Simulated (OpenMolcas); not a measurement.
**Run report: BHS, single-point calculation (part 1 of 2)**

System: BHS (hydrogen boron sulfide), SMILES B=S.
Method: CASSCF/ANO-RCC-VTZP, DKH2 (OpenMolcas 26.06).

The geometry comes from this level: GFN2-xTB.

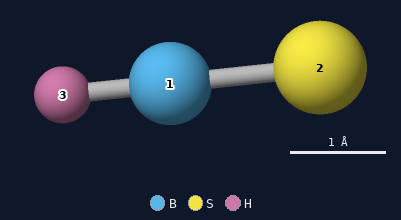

**Figure 1.** The input geometry (ball-and-stick view, seen at an oblique angle; atoms are numbered from 1 in the order of the input).

**Results in brief**

- outcome: converged
- total energy: −423.941401 hartree
- CASSCF energy: −423.941401 hartree
- basis functions: 78
- hardware: 1 thread of Arm Neoverse V1, 24 GiB of memory available, shared host
- wall time: 12 s
- peak memory: 0.37 GiB

**Input file**
```
&GATEWAY
 Coord=input.xyz
 Basis=ANO-RCC-MB
 Group=NoSym

&SEWARD

&RASSCF
 FileOrb=$CurrDir/step1.ScfOrb
 Spin=1
 Nactel=2 0 0
 Inactive=10
 Ras2=2
 OrbListing=Nothing
>>> COPY $Project.RunFile RUNFIL1
>>> COPY $Project.RasOrb INPORB

&GATEWAY
 Coord=input.xyz
 Basis=ANO-RCC-VTZP
 Group=NoSym
 RICD

&SEWARD
>>> COPY $Project.RunFile RUNFIL2

&EXPBAS

&RASSCF
 FileOrb=$Project.ExpOrb
 Spin=1
 Nactel=2 0 0
 Inactive=10
 Ras2=2
 OrbListing=Nothing
 OrbAppear=Compact
```

**File input.xyz**
```
3

B     -0.041030    -0.016100     0.142540
S      0.395320     0.146510    -1.379660
H     -0.354300    -0.130410     1.237110
```

Launch command:
```bash
export MOLCAS_MEM=1860
pymolcas step2.input > step2.log
```

**Log**
```
--- Start Module: gateway ---

                                              &GATEWAY

                       available to each process: 1.9 GB of memory, 1 thread

++    Symmetry information:
      ---------------------

                    Character Table for C1

                             E
                    a        1  x, y, xy, Rz, z, xz, Ry, yz, Rx, I
--

++    Basis set information:
      ----------------------

      Basis set label: B.ANO-RCC...2S1P.

      Electronic valence basis set:
      ------------------
      Associated Effective Charge   5.000000 au
      Associated Actual Charge      5.000000 au
      Nuclear Model: Point charge

      Shell  nPrim  nBasis  Cartesian Spherical Contaminant
         s      14       2        X
         p       9       1        X

      Basis set label: S.ANO-RCC...3S2P.

      Electronic valence basis set:
      ------------------
      Associated Effective Charge  16.000000 au
      Associated Actual Charge     16.000000 au
      Nuclear Model: Point charge

      Shell  nPrim  nBasis  Cartesian Spherical Contaminant
         s      17       3        X
         p      12       2        X

      Basis set label: H.ANO-RCC...1S.

      Electronic valence basis set:
      ------------------
      Associated Effective Charge   1.000000 au
      Associated Actual Charge      1.000000 au
      Nuclear Model: Point charge

      Shell  nPrim  nBasis  Cartesian Spherical Contaminant
         s       8       1        X
--

++    Molecular structure info:
      -------------------------

                    ************************************************
                    **** Cartesian Coordinates / bohr, angstrom ****
                    ************************************************

     Center  Label                x              y              z                     x              y              z
        1      B1              -0.077535      -0.030425       0.269362             -0.041030      -0.016100       0.142540
        2      S2               0.747047       0.276864      -2.607180              0.395320       0.146510      -1.379660
        3      H3              -0.669530      -0.246439       2.337799             -0.354300      -0.130410       1.237110

                    ***************************************
                    *    InterNuclear Distances / bohr    *
                    ***************************************

               1 B1            2 S2            3 H3
    1 B1       0.000000
    2 S2       3.008131        0.000000
    3 H3       2.162303        5.170430        0.000000

                    *******************************************
                    *    InterNuclear Distances / angstrom    *
                    *******************************************

               1 B1            2 S2            3 H3
    1 B1       0.000000
    2 S2       1.591834        0.000000
    3 H3       1.144241        2.736074        0.000000
--

            Nuclear Potential Energy             32.00145865 au

--- Stop Module: gateway /rc=_RC_ALL_IS_WELL_ ---

--- Start Module: seward ---

                                              &SEWARD

                       available to each process: 1.9 GB of memory, 1 thread

               SEWARD will generate:
                  Multipole Moment integrals up to order  2
                  Kinetic Energy integrals
                  Nuclear Attraction integrals (point charge)
                  One-Electron Hamiltonian integrals
                  Velocity integrals
                  Relativistic Douglas-Kroll-Hess integrals:
                    - Parametrization         : EXP
                    - DKH order of Hamiltonian: 2
                    - DKH order of Properties : 0
                         - multipole moment operators
                         - electric potential operators
                         - contact operators
                  Orbital angular momentum around (  0.5082   0.1880  -1.7740 )
                  Velocity quadrupole around (  0.5082   0.1880  -1.7740 )
                  Atomic mean-field integrals
                  Two-Electron Repulsion integrals

                   Integrals are discarded if absolute value <: 1.00E-14
                   Integral cutoff threshold is set to       <: 1.00E-16

            Nuclear Potential Energy             32.00145865 au

      Basis set specifications :
      Symmetry species         a
      Basis functions           15

--- Stop Module: seward /rc=_RC_ALL_IS_WELL_ ---

--- Start Module: rasscf ---

                                              &RASSCF

                       available to each process: 1.9 GB of memory, 1 thread

      Header of the ONEINT file:
      --------------------------

      OrdInt status: non-squared

      Cartesian coordinates in angstrom:
      -----------------------------------------------------
      No.  Label        X            Y            Z
      -----------------------------------------------------
       1   B1        -0.04103000  -0.01610000   0.14254000
       2   S2         0.39532000   0.14651000  -1.37966000
       3   H3        -0.35430000  -0.13041000   1.23711000
      -----------------------------------------------------
      Nuclear repulsion energy =   32.00145865

++    Wave function specifications:
      -----------------------------

      Number of closed shell electrons          20
      Number of electrons in active shells       2
      Max number of holes in RAS1 space          0
      Max nr of electrons in RAS3 space          0
      Number of inactive orbitals               10
      Number of active orbitals                  2
      Number of secondary orbitals               3
      Spin quantum number                      0.0
      State symmetry                             1
--

++    Orbital specifications:
      -----------------------

      Symmetry species                           1
                                                 a
      Frozen orbitals                            0
      Inactive orbitals                         10
      Active orbitals                            2
      RAS1 orbitals                              0
      RAS2 orbitals                              2
      RAS3 orbitals                              0
      Secondary orbitals                         3
      Deleted orbitals                           0
      Number of basis functions                 15
--

++    CI expansion specifications:
      ----------------------------

      Number of CSFs                             3
      Number of spin combinations                3
      Number of determinants                     4
      Number of root(s) required                 1
      Root chosen for geometry opt.              1
      CI root used                               1

      highest root included in the CI            1
      max. size of the explicit Hamiltonian      3
--

++    Optimization specifications:
      ----------------------------

      RASSCF algorithm: Conventional
      Maximum number of macro iterations       200
      Maximum number of SX iterations          100
      Threshold for RASSCF energy            1.000E-08
      Threshold for max MO rotation          1.000E-01
      Threshold for max BLB element          1.000E-04
      Level shift parameter                  5.000E-01
      Make Quasi-Newton update
--

      The MO-coefficients are taken from the file:
      step1.ScfOrb
      Title: SCF orbitals

      Total molecular charge    0.00

      ************************************************************************************************************************
      *                                            Wave function control section                                             *
      ************************************************************************************************************************

                                         RASSCF iterations: Energy and convergence statistics
                                         ----------------------------------------------------

          iter iter root      energy       change     param      element    value   shift minimum  type update hh:mm:ss
 Nr of preliminary CI iterations:   1
        1   1    6    1  -423.81713091    0.00E+00   1.99E-02   10  13 1 -2.15E-02*  0.00   0.00    SX    NO    0:00:00
        2   1    6    1  -423.81793615   -8.05E-04*  2.20E-03    9  14 1 -3.83E-03*  0.00   0.00    SX    NO    0:00:00
        3   1    5    1  -423.81789475    4.14E-05*  9.62E-03   10  13 1 -1.04E-02*  0.00   0.00    SX    NO    0:00:00
        4   1    6    1  -423.81803843   -1.44E-04*  1.60E-03    9  14 1 -2.80E-03*  0.00   0.00    SX    NO    0:00:00
        5   1    6    1  -423.81802620    1.22E-05*  8.62E-04   10  13 1 -4.88E-03*  0.00   0.23    LS   YES    0:00:00
        6   1    5    1  -423.81803485   -8.66E-06*  1.29E-03   10  13 1 -2.92E-03*  0.00   2.50    LS   YES    0:00:00
        7   1    6    1  -423.81803876   -3.91E-06* -1.72E-03   10  13 1 -1.89E-03*  0.00   0.81    QN   YES    0:00:00
        8   1    5    1  -423.81804887   -1.01E-05*  3.78E-03   10  13 1 -1.76E-03*  0.00   1.52    QN   YES    0:00:00
        9   1    5    1  -423.81805422   -5.35E-06* -1.41E-03   10  13 1  1.04E-03*  0.00   0.76    QN   YES    0:00:00
       10   1    5    1  -423.81805433   -1.13E-07* -7.50E-04   10  13 1 -9.35E-04*  0.00   0.47    LS   YES    0:00:00
       11   1    5    1  -423.81805461   -2.78E-07* -2.17E-04    8  15 1  4.25E-04*  0.00   0.68    QN   YES    0:00:00
       12   1    5    1  -423.81805494   -3.25E-07*  2.35E-04   10  13 1 -2.48E-04*  0.00   1.18    QN   YES    0:00:00
       13   1    5    1  -423.81805504   -1.10E-07* -2.25E-04   10  13 1 -1.16E-04*  0.00   1.07    QN   YES    0:00:00
       14   1    5    1  -423.81805509   -4.78E-08* -1.50E-03   10  13 1 -9.22E-05   0.00   1.35    QN   YES    0:00:00
       15   1    5    1  -423.81805507    2.02E-08* -2.89E-04   10  13 1  4.46E-04*  0.00   0.57    SX   YES    0:00:00
       16   1    5    1  -423.81805517   -9.71E-08*  1.43E-04    9  14 1  1.19E-04*  0.00   0.72    QN   YES    0:00:00
       17   1    5    1  -423.81805518   -7.28E-09   2.50E-04   10  13 1  9.40E-05   0.00   0.65    QN   YES    0:00:00
      Convergence after 17 iterations
       18   1    5    1  -423.81805519   -1.11E-08*  2.50E-04   10  13 1  3.95E-05   0.00   0.65    QN   YES    0:00:00

      ************************************************************************************************************************
                                                      Wave function printout:
                       occupation of active orbitals, and spin coupling of open shells (u,d: Spin up or down)
      ************************************************************************************************************************

      Note: transformation to natural orbitals
      has been made, which may change the order of the CSFs.

      printout of CI-coefficients larger than  0.05 for root  1
      energy=    -423.818055
      conf/sym  11     Coeff  Weight
             1  20   0.98749 0.97513
             3  02  -0.15771 0.02487

      Natural orbitals and occupation numbers for root  1
      sym 1:   1.950257   0.049743

      ************************************************************************************************************************
      *                                                    Final results                                                     *
      ************************************************************************************************************************

++    Final optimization conditions:
      ------------------------------

      Average CI energy                            -423.81805519
      RASSCF energy for state  1                   -423.81805519
      Super-CI energy                                -0.00000001
      RASSCF energy change                           -0.00000001
      Max change in MO coefficients               3.858E-04
      Max non-diagonal density matrix element     2.500E-04
      Maximum BLB matrix element                  3.955E-05
      (orbital pair  10,  13 in symmetry   1)
      Norm of electronic gradient            7.440E-05
--

      Final state energy(ies):
      ------------------------

::    RASSCF root number  1 Total energy:   -423.81805519
      Von Neumann Entropy (Root   1) =  0.16798

      Mulliken population analysis for root number:  1
      -----------------------------------------------

++    Molecular charges:
      ------------------

      Mulliken charges per centre
      ---------------------------

                B1      S2      H3
      Total    5.0153 16.0606  0.9242

      N-E     -0.0153 -0.0606  0.0758

      Total electronic charge=   22.000000

      Total            charge=   -0.000000
--

      Expectation values of various properties for root number:  1
      -----------------------------------------------------------

++    Molecular properties:
      ---------------------

      Charge (e):
                      =   -0.0000
      Dipole Moment (debye):
      Origin of the operator (angstrom)=    0.2689    0.0995   -0.9387
                   X= -3.1867E-01               Y= -1.1841E-01               Z=  1.1119E+00           Total=  1.1627E+00
      Quadrupole Moment (debye*angstrom):
      Origin of the operator (angstrom)=    0.2689    0.0995   -0.9387
                  XX= -2.1782E+01              XY=  1.6580E-02              XZ= -2.0280E-01              YY= -2.1868E+01
                  YZ= -8.3442E-02              ZZ= -2.1137E+01
      In traceless form (debye*angstrom)
                  XX= -2.7888E-01              XY=  2.4871E-02              XZ= -3.0420E-01              YY= -4.0929E-01
                  YZ= -1.2516E-01              ZZ=  6.8817E-01
--

      LoProp population analysis for root number:  1
      -----------------------------------------------

++    LoProp analysis:
      ----------------

++    Static properties:
      ------------------

      LoProp Charges per center

                   B1       S2       H3
      Nuclear      5.0000  16.0000   1.0000
      Electronic  -5.1233 -15.9208  -0.9559

      Total       -0.1233   0.0792   0.0441
--

      Natural Bond Order analysis for root number:  1

++    Natural Bond Order analysis
      ---------------------------
      Based on LoProp computed density
      -------------------------------------------------------------------------------------
      Atom A       Atom B       Bond Order
      -------------------------------------------------------------------------------------
      NBO located      0.990 non-bonded electrons on atom B1
      NBO located      0.904 non-bonded electrons on atom S2
      NBO located      0.993 non-bonded electrons on atom S2
      NBO located      0.999 non-bonded electrons on atom S2
      NBO located      1.000 non-bonded electrons on atom S2
      NBO located      1.000 non-bonded electrons on atom S2
      NBO located      1.000 non-bonded electrons on atom S2
      The remaining    5.221 electrons are to be considered as diffuse
--

--

      Average orbitals are written to the RASORB file
      Natural orbitals for root   1 are written to the RASORB.1 file
      Spin density orbitals for root   1 are written to the SPDORB.1 file

--- Stop Module: rasscf /rc=_RC_ALL_IS_WELL_ ---

>>> COPY step2.RunFile RUNFIL1

>>> COPY step2.RasOrb INPORB

--- Start Module: gateway ---

                                              &GATEWAY
```
